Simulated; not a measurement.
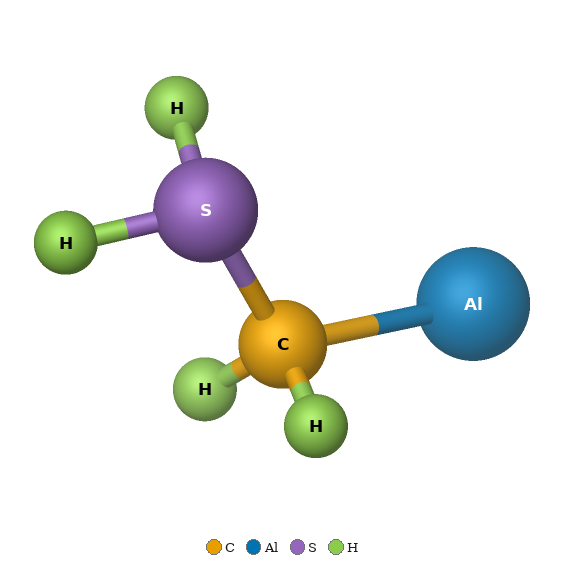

Charge +1, singlet. The computed structure is the end point of a PBE0-D4/def2-TZVP optimisation. No frequency run is at hand to confirm it as a minimum. Properties computed with RKS PBE0-D4/def2-TZVPP.

What does the calculation give?

The species is CH4AlS(+).
- HOMO energy (Kohn–Sham orbital): −10.91 eV
- LUMO energy (Kohn–Sham orbital): −6.34 eV
- HOMO–LUMO gap: 4.57 eV
- dispersion correction: −11.3 kJ/mol

Cost: the PBE0-D4/def2-TZVPP run behind this (7 atoms in its input) took 2.4 s of wall time on 2 threads of Arm Neoverse V2. The host was shared with other jobs. The program was a development build.
